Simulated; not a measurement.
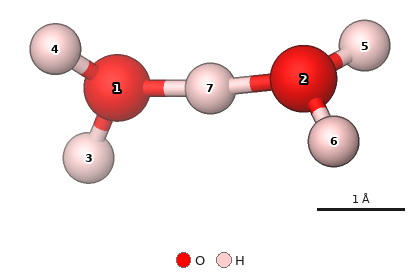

Fig. 1: The starting structure (ball-and-stick view, seen at a tilt; atoms are numbered from 1 in the order of the input). Bond lengths as drawn: H–O 0.96 to 1.19 Å.

H5O2 (charge +1): geometry relaxation

The run: geometry relaxation of H5O2, charge +1. Method and program: RHF-MP2, frozen core/def2-TZVPP.

Figures and captions count atoms from 1; the log counts them from 0 in places.

The input:
```yaml
crystal:
  periodic: [false, false, false]
  atoms:
    - { symbol: O, position_ang: [-0.71786244, -0.89657709, 0.34147555] }
    - { symbol: O, position_ang: [0.53487107, 1.01554978, -0.34454277] }
    - { symbol: H, position_ang: [-0.38112764, -1.79369996, 0.23225871] }
    - { symbol: H, position_ang: [-1.17974746, -0.81967838, 1.18526467] }
    - { symbol: H, position_ang: [0.29718917, 1.39258239, -1.20045599] }
    - { symbol: H, position_ang: [1.48844462, 1.07522243, -0.21302464] }
    - { symbol: H, position_ang: [-0.04106732, 0.02684083, -0.00069554] }
total_charge: 1
basis:
  gaussian: { orbitals: def2-TZVPP }
correlation:
  method: mp2
relax:
  f_tol: 0.002
  max_steps: 40
```

Run on 2 threads of Intel Xeon @ 2.50GHz (Skylake/Cascade Lake), 189 GiB of memory available, shared host.

Run as:
```bash
dft run input.yaml --threads 2 --pin off --max-ram 5120MiB --backend cpu --events-out ev --progress --plain --runs-dir out
```

Log:
```
The last accepted step is kept in [file] (removed where the run ends without a failure and the disk answers)
Engine: dft, x86_64-unknown-linux-gnu
Functional definition: HF
  exchange = exact_x
  correlation = 0
these checks for a lower state are left out or cut short: cluster_reference
879 factors; integrals over basis functions are off by at most 4.8e-4 eV
mean field evaluation 1: about -4142.0854 eV, gradient 6.6e1 eV
mean field evaluation 2: about -4142.0853 eV, gradient 6.6e1 eV
mean field evaluation 4: about -4148.4538 eV, gradient 2.1e0 eV
mean field evaluation 8: about -4148.4705 eV, gradient 2.6e-5 eV
mean field -4148.47054924 eV, -152.4534807501 hartree, gradient 7.6e-7 eV, S^2 0.000000; 0 other end points of the search recorded, 0 dependent functions left out
2 core orbitals not correlated: weight in the atoms' cores, before any rotation towards them, 1.000 or more for the frozen orbitals, at most 0.000 for the correlated occupied ones
reference -4148.47054924 eV, -152.4534807501 hartree; 8, 8 occupied and 122, 122 virtual orbitals, 879 factors
second order -14.28931891 eV of doubles, -0.00000000 eV of singles
the calculation of the forces begins
relax step   1: F+E_penalty+E_count = -4162.75986815 eV  Δ(F+E_penalty+E_count) = +0.000e0 eV  max|allowed force component| = 1.065e-1 eV/Å  Δτ_max = 0.0000 Å  (35 SCF iters, accepted)
these checks for a lower state are left out or cut short: starts, cluster_reference, orbital_swaps, neighbouring_geometries, increment
879 factors; integrals over basis functions are off by at most 4.9e-4 eV
mean field evaluation 16: about -4148.4672 eV, gradient 5.4e-3 eV
mean field -4148.46719520 eV, -152.4533574914 hartree, gradient 1.8e-6 eV, S^2 0.000000; 0 other end points of the search recorded, 0 dependent functions left out
2 core orbitals not correlated: weight in the atoms' cores, before any rotation towards them, 1.000 or more for the frozen orbitals, at most 0.000 for the correlated occupied ones
reference -4148.46719520 eV, -152.4533574914 hartree; 8, 8 occupied and 122, 122 virtual orbitals, 879 factors
second order -14.29351476 eV of doubles, -0.00000000 eV of singles
the calculation of the forces begins
relax step   2: F+E_penalty+E_count = -4162.76070996 eV  Δ(F+E_penalty+E_count) = -8.418e-4 eV  max|allowed force component| = 5.454e-2 eV/Å  Δτ_max = 0.0078 Å  (29 SCF iters, accepted)
these checks for a lower state are left out or cut short: starts, cluster_reference, orbital_swaps, neighbouring_geometries, increment
879 factors; integrals over basis functions are off by at most 4.9e-4 eV
mean field -4148.45931812 eV, -152.4530680143 hartree, gradient 2.0e-6 eV, S^2 0.000000; 0 other end points of the search recorded, 0 dependent functions left out
2 core orbitals not correlated: weight in the atoms' cores, before any rotation towards them, 1.000 or more for the frozen orbitals, at most 0.000 for the correlated occupied ones
reference -4148.45931812 eV, -152.4530680143 hartree; 8, 8 occupied and 122, 122 virtual orbitals, 879 factors
second order -14.30204644 eV of doubles, -0.00000000 eV of singles
the calculation of the forces begins
relax step   3: F+E_penalty+E_count = -4162.76136456 eV  Δ(F+E_penalty+E_count) = -6.546e-4 eV  max|allowed force component| = 2.399e-2 eV/Å  Δτ_max = 0.0125 Å  (28 SCF iters, accepted)
these checks for a lower state are left out or cut short: starts, cluster_reference, orbital_swaps, neighbouring_geometries, increment
879 factors; integrals over basis functions are off by at most 4.9e-4 eV
mean field evaluation 32: about -4148.4596 eV, gradient 3.6e-6 eV
mean field -4148.45960882 eV, -152.4530786973 hartree, gradient 3.6e-6 eV, S^2 0.000000; 0 other end points of the search recorded, 0 dependent functions left out
2 core orbitals not correlated: weight in the atoms' cores, before any rotation towards them, 1.000 or more for the frozen orbitals, at most 0.000 for the correlated occupied ones
reference -4148.45960882 eV, -152.4530786973 hartree; 8, 8 occupied and 122, 122 virtual orbitals, 879 factors
second order -14.30178194 eV of doubles, -0.00000000 eV of singles
the calculation of the forces begins
relax step   4: F+E_penalty+E_count = -4162.76139076 eV  Δ(F+E_penalty+E_count) = -2.620e-5 eV  max|allowed force component| = 5.928e-3 eV/Å  Δτ_max = 0.0053 Å  (28 SCF iters, accepted)
these checks for a lower state are left out or cut short: starts, cluster_reference, orbital_swaps, neighbouring_geometries, increment
879 factors; integrals over basis functions are off by at most 4.9e-4 eV
mean field -4148.45967536 eV, -152.4530811427 hartree, gradient 1.8e-6 eV, S^2 0.000000; 0 other end points of the search recorded, 0 dependent functions left out
2 core orbitals not correlated: weight in the atoms' cores, before any rotation towards them, 1.000 or more for the frozen orbitals, at most 0.000 for the correlated occupied ones
reference -4148.45967536 eV, -152.4530811427 hartree; 8, 8 occupied and 122, 122 virtual orbitals, 879 factors
second order -14.30171755 eV of doubles, -0.00000000 eV of singles
the calculation of the forces begins
relax step   5: F+E_penalty+E_count = -4162.76139291 eV  Δ(F+E_penalty+E_count) = -2.157e-6 eV  max|allowed force component| = 1.781e-3 eV/Å  Δτ_max = 0.0012 Å  (26 SCF iters, accepted)
```

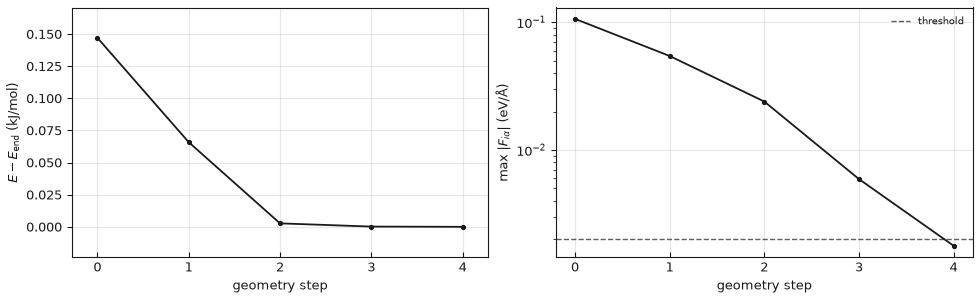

Fig. 2: Progress of the relaxation, step by step (the first geometry is step 0 here and step 1 in the log).

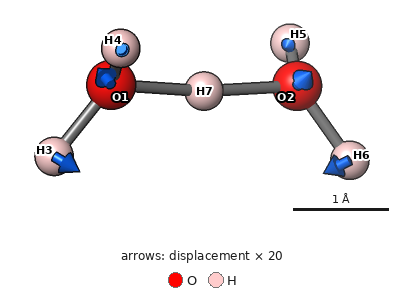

Fig. 3: The starting structure with the displacements as blue arrows, magnified 20 times (ball-and-stick view, seen at a tilt). The two geometries are laid on each other by the best rigid fit. Over 4 geometry steps the energy falls by 0.15 kJ/mol. Largest force component: 0.11 eV/Å at the start, 0.0018 eV/Å at the end. The largest moves after the best rigid fit, 0.017 Å, are those of H3 and H6. By element the largest moves are H 0.017 Å, O 0.016 Å. (Atoms are counted from 1 in the order of the input.)

```
these checks for a lower state are left out or cut short: cluster_reference
879 factors; integrals over basis functions are off by at most 4.9e-4 eV
mean field -4148.45967536 eV, -152.4530811427 hartree, gradient 1.8e-6 eV, S^2 0.000000; 1 other end points of the search recorded, 0 dependent functions left out
2 core orbitals not correlated: weight in the atoms' cores, before any rotation towards them, 1.000 or more for the frozen orbitals, at most 0.000 for the correlated occupied ones
reference -4148.45967536 eV, -152.4530811427 hartree; 8, 8 occupied and 122, 122 virtual orbitals, 879 factors
second order -14.30171755 eV of doubles, -0.00000000 eV of singles
the calculation of the forces begins
Total energy: -4162.76139291 eV, -152.9786595685 hartree
Atom 0 at    -0.726703    -0.895086     0.328088 Å, force     0.000931    -0.000628    -0.001778 eV/Å
Atom 1 at     0.529596     1.023219    -0.331399 Å, force     0.000974    -0.000486     0.001781 eV/Å
Atom 2 at    -0.368179    -1.787799     0.241488 Å, force    -0.000434     0.001067     0.000292 eV/Å
Atom 3 at    -1.175540    -0.817641     1.180468 Å, force    -0.000785    -0.000225     0.001593 eV/Å
Atom 4 at     0.296930     1.387977    -1.195590 Å, force    -0.000067     0.000788    -0.001605 eV/Å
Atom 5 at     1.488557     1.060869    -0.222047 Å, force    -0.001158    -0.000033    -0.000328 eV/Å
Atom 6 at    -0.043962     0.028702    -0.000728 Å, force     0.000539    -0.000483     0.000046 eV/Å
Dipole moment:     0.248162    -0.160966     0.004233 e Å
Checks for a lower state left out: cluster_reference
```

Trajectory as extended XYZ (Å, eV, eV/Å), 5 frames, from step=1 to step=5:
```
7
Properties=species:S:1:pos:R:3:forces:R:3 step=1 energy=-4162.75987
O    -0.7179   -0.8966    0.3415   -0.0018   0.1065  -0.1030
O     0.5349    1.0155   -0.3445   -0.1003  -0.0401   0.1014
H    -0.3811   -1.7937    0.2323    0.0119  -0.0441   0.0341
H    -1.1797   -0.8197    1.1853    0.0003  -0.0289   0.0486
H     0.2972    1.3926   -1.2005    0.0278   0.0108  -0.0482
H     1.4884    1.0752   -0.2130    0.0457   0.0066  -0.0332
H    -0.0411    0.0268   -0.0007    0.0164  -0.0108   0.0003
7
Properties=species:S:1:pos:R:3:forces:R:3 step=2 energy=-4162.76071
O    -0.7212   -0.8943    0.3382   -0.0180   0.0452  -0.0545
O     0.5314    1.0177   -0.3414   -0.0499  -0.0010   0.0534
H    -0.3800   -1.7905    0.2294    0.0057  -0.0215   0.0241
H    -1.1728   -0.8208    1.1886    0.0048  -0.0187   0.0230
H     0.3011    1.3866   -1.2036    0.0197   0.0029  -0.0226
H     1.4859    1.0729   -0.2102    0.0225   0.0033  -0.0237
H    -0.0438    0.0286   -0.0007    0.0152  -0.0100   0.0003
7
Properties=species:S:1:pos:R:3:forces:R:3 step=3 energy=-4162.76137
O    -0.7275   -0.8939    0.3296    0.0050  -0.0240  -0.0021
O     0.5282    1.0234   -0.3330    0.0240   0.0053   0.0025
H    -0.3709   -1.7870    0.2374   -0.0030   0.0117  -0.0028
H    -1.1717   -0.8206    1.1848   -0.0019   0.0091   0.0023
H     0.3013    1.3856   -1.1997   -0.0090  -0.0020  -0.0025
H     1.4866    1.0631   -0.2180   -0.0120  -0.0019   0.0025
H    -0.0452    0.0295   -0.0008   -0.0030   0.0018   0.0000
7
Properties=species:S:1:pos:R:3:forces:R:3 step=4 energy=-4162.76139
O    -0.7267   -0.8948    0.3284   -0.0051  -0.0015   0.0058
O     0.5293    1.0231   -0.3317   -0.0005   0.0053  -0.0059
H    -0.3684   -1.7874    0.2407    0.0009  -0.0026  -0.0006
H    -1.1750   -0.8183    1.1813    0.0028   0.0012  -0.0051
H     0.2977    1.3877   -1.1964    0.0000  -0.0030   0.0052
H     1.4881    1.0610   -0.2213    0.0027   0.0003   0.0007
H    -0.0442    0.0289   -0.0007   -0.0007   0.0003   0.0000
7
Properties=species:S:1:pos:R:3:forces:R:3 step=5 energy=-4162.76139
O    -0.7267   -0.8951    0.3281    0.0009  -0.0006  -0.0018
O     0.5296    1.0232   -0.3314    0.0010  -0.0005   0.0018
H    -0.3682   -1.7878    0.2415   -0.0004   0.0011   0.0003
H    -1.1755   -0.8176    1.1805   -0.0008  -0.0002   0.0016
H     0.2969    1.3880   -1.1956   -0.0001   0.0008  -0.0016
H     1.4886    1.0609   -0.2220   -0.0012   0.0000  -0.0003
H    -0.0440    0.0287   -0.0007    0.0005  -0.0005   0.0000
```

Key numbers:

```json
{"quantity": "outcome", "value": "converged"}
{"quantity": "total energy", "value": "−4162.7614 eV"}
{"quantity": "mean-field energy", "value": "−4148.4597 eV"}
{"quantity": "SCF solution under orbital rotations", "value": "stable"}
{"quantity": "largest force (length of the vector) at the end", "value": "0.002 eV/Å"}
{"quantity": "wall time", "value": "36 s (CPU time 50 s)"}
{"quantity": "peak memory", "value": "0.28 GiB"}
```
